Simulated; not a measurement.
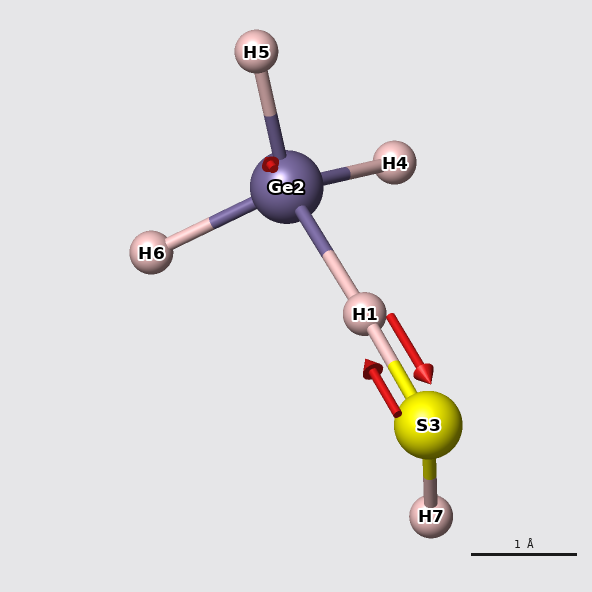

Arrows show the forces on the atoms, 2 Å of arrow for 1 eV/Å; forces under a tenth of the largest aren't drawn. Charge 0, doublet. Level of theory: PBE0-D4/def2-SVP.

### On which atom is the force largest, and how large is it?

On H1: 0.49 eV/Å.

### Along which bond is the force strongest?

H1–S3, now 1.530 Å: the forces pull its atoms together, so a first step downhill shortens it.

List the force components in the frame of the picture (x right, y up, z towards the viewer), in eV/Å.

| atom | Fx | Fy | Fz |
| --- | --- | --- | --- |
| H1 | 0.19 | −0.33 | 0.31 |
| Ge2 | −0.04 | 0.06 | −0.08 |
| S3 | −0.16 | 0.27 | −0.24 |
| H4 | 0.00 | 0.00 | 0.00 |
| H5 | 0.00 | −0.01 | 0.00 |
| H6 | 0.00 | 0.01 | 0.00 |
| H7 | 0.00 | 0.00 | 0.00 |

Cost: the PBE0-D4/def2-SVP run behind this (7 atoms in its input) took 29 s of wall time on 4 threads of Arm Neoverse V1. The host was shared, and the program was a development build.
